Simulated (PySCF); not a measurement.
**Excited-state calculation of C$_{7}$H$_{8}$**

C$_{7}$H$_{8}$, computed with TDDFT PBE0/def2-SVPD, vertical, gas phase, core orbitals frozen in the response (PySCF 2.14.0).

The geometry comes from this level: GFN2-xTB.

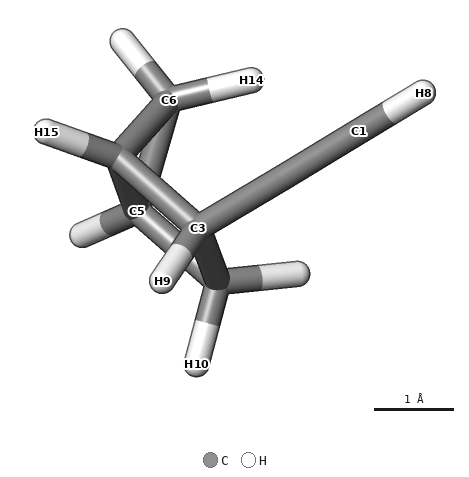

Fig. 1: The input geometry (stick view, seen at a tilt; atoms are numbered from 1 in the order of the input). Bond lengths as drawn: C–C 1.20 to 1.55 Å and C–H 1.05 to 1.09 Å.

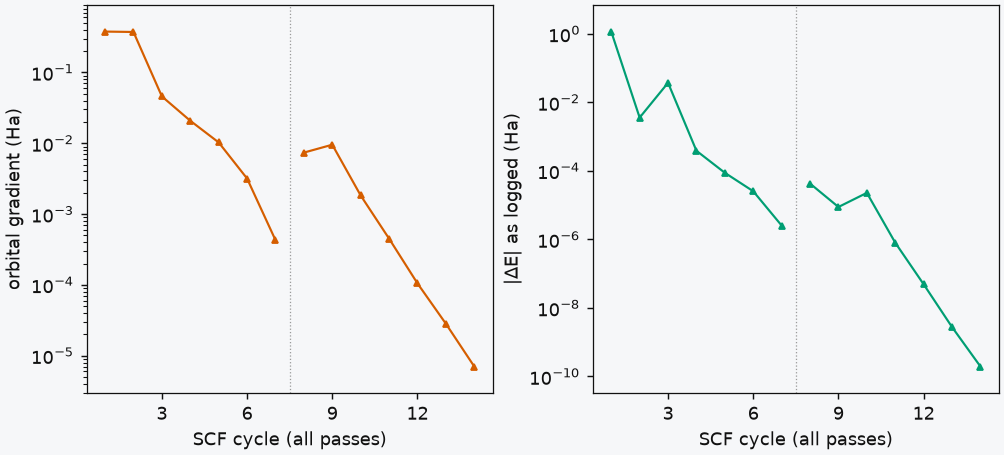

Fig. 2: Convergence of the self-consistent field: orbital gradient and size of the energy change against the SCF cycle. The dotted line marks the change from a coarse to the final integration grid. The first 7 cycles use a coarse grid, the final grid takes over at cycle 8, and the field converges after 14 cycles in all.

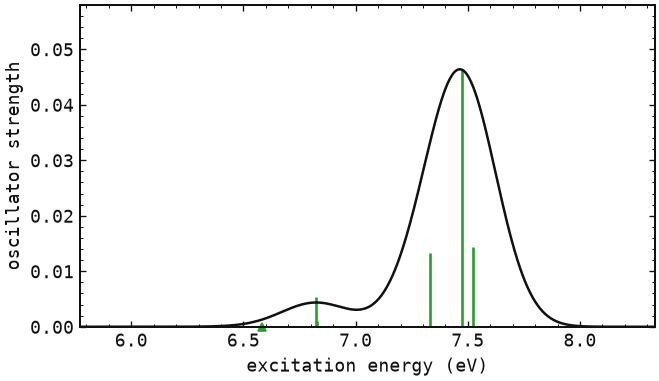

Fig. 3: Computed excitations as sticks (degenerate states added up, dark ones marked on the axis), with a Gaussian envelope of 0.35 eV full width at half maximum, scaled to the tallest. Of the 6 states the lowest lies at 6.58 eV (f = 0.000); the strongest line is at 7.47 eV, or 166 nm (f = 0.046).

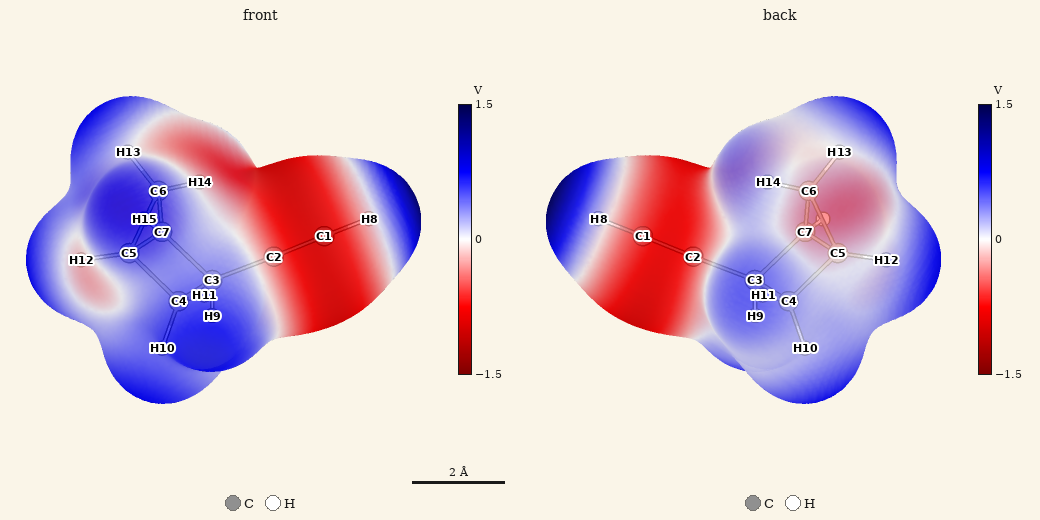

Fig. 4: The molecular electrostatic potential painted on the density surface at 0.002 e/bohr³, seen face on and from behind; red is negative and blue positive. Its dipole moment is 0.97 D.

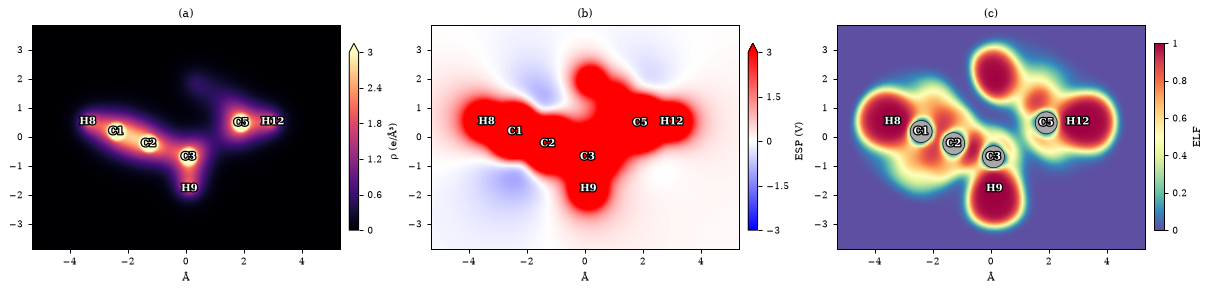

Fig. 5: (a) total electron density; (b) electrostatic potential; (c) ELF on the plane of atoms C2, C3 and H9. Grey discs, where drawn, cover atomic cores. Atoms in the plane: C and H. C–C (1.20 Å): ρ is about 2.7 e/Å³ halfway; the ELF peaks at about 0.85 between the atoms; a double or triple bond.

The input and output of the run follow.

**The input**
```
{"job": {"kind": "uv", "xc": "PBE0", "basis": "def2-SVPD", "nstates": 6, "ntriplets": 2}, "charge": 0, "multiplicity": 1}
C      2.653083    -0.941807     0.509840
C      1.513292    -0.731342     0.810522
C      0.131099    -0.463258     1.125949
C     -0.930234    -0.991010     0.121660
C     -1.391259     0.440818    -0.113268
C     -0.239182     1.251719    -0.616365
C     -0.356175     0.963458     0.847749
H      3.656620    -1.130167     0.269276
H     -0.078104    -0.782314     2.149723
H     -1.679120    -1.623384     0.593413
H     -0.529306    -1.498837    -0.755498
H     -2.418431     0.737723    -0.247858
H     -0.457572     2.264051    -0.922857
H      0.542447     0.774784    -1.189874
H     -0.421570     1.737555     1.594673
```

The first line tells a small driver script what to run in PySCF; the rest is the geometry in Å.

Command:
```bash
OMP_NUM_THREADS=1 python <driver script> task.json out
```

**Log**
```
coarse grid: 12568 points
cycle   1  E = -270.8278182316  dE =  1.161e+00  |g| = 3.780e-01  |ddm| = 9.585e+00
cycle   2  E = -270.8314004320  dE = -3.582e-03  |g| = 3.730e-01  |ddm| = 2.300e+00
cycle   3  E = -270.8685532314  dE = -3.715e-02  |g| = 4.592e-02  |ddm| = 9.885e-01
cycle   4  E = -270.8689384150  dE = -3.852e-04  |g| = 2.080e-02  |ddm| = 2.048e-01
cycle   5  E = -270.8690261218  dE = -8.771e-05  |g| = 1.028e-02  |ddm| = 6.324e-02
cycle   6  E = -270.8690514909  dE = -2.537e-05  |g| = 3.179e-03  |ddm| = 2.100e-02
cycle   7  E = -270.8690540209  dE = -2.530e-06  |g| = 4.291e-04  |ddm| = 7.978e-03
final grid: 121432 points
cycle   8  E = -270.9137573149  dE = -4.249e-05  |g| = 7.385e-03  |ddm| = 2.012e-01
cycle   9  E = -270.9137485024  dE =  8.813e-06  |g| = 9.543e-03  |ddm| = 3.492e-02
cycle  10  E = -270.9137712832  dE = -2.278e-05  |g| = 1.831e-03  |ddm| = 2.038e-02
cycle  11  E = -270.9137720817  dE = -7.986e-07  |g| = 4.501e-04  |ddm| = 3.652e-03
cycle  12  E = -270.9137721306  dE = -4.887e-08  |g| = 1.050e-04  |ddm| = 1.222e-03
cycle  13  E = -270.9137721334  dE = -2.754e-09  |g| = 2.829e-05  |ddm| = 3.637e-04
cycle  14  E = -270.9137721336  dE = -1.944e-10  |g| = 7.034e-06  |ddm| = 1.073e-04
converged SCF energy = -270.9137721336

Static polarisability (au): isotropic 73.543, principal 62.587 67.950 90.090

Singlet excitations
state   eV       nm        f      main configurations
  1   6.5831    188.3   0.00017   H->L+1 0.48, H-1->L+2 0.12, H-1->L 0.11
  2   6.8213    181.8   0.00538   H-1->L+1 0.29, H->L 0.16, H->L+1 0.10
  3   6.8271    181.6   0.00100   H-1->L 0.23, H->L+1 0.17, H-1->L+1 0.13
  4   7.3326    169.1   0.01328   H->L 0.56, H-2->L 0.22, H->L+2 0.12
  5   7.4729    165.9   0.04639   H-1->L+2 0.53, H-1->L 0.37
  6   7.5218    164.8   0.01436   H-2->L 0.53, H->L+2 0.30, H->L+3 0.10

Triplet excitations (Tamm-Dancoff, eV): 5.3649 5.8838
```

**Key numbers**

```json
{"quantity": "outcome", "value": "converged"}
{"quantity": "total energy", "value": "−270.913772 hartree"}
{"quantity": "HOMO", "value": "−7.56 eV"}
{"quantity": "LUMO", "value": "0.80 eV"}
{"quantity": "dipole moment", "value": "0.97 D"}
{"quantity": "mean polarisability", "value": "73.54 a.u."}
{"quantity": "lowest singlet excitation", "value": "6.58 eV"}
{"quantity": "hardware", "value": "1 CPU thread, shared host"}
{"quantity": "wall time", "value": "31 s"}
{"quantity": "peak memory", "value": "0.85 GiB"}
```

Hardware: one thread of Intel Xeon Platinum 8488C. The machine was shared with other jobs.
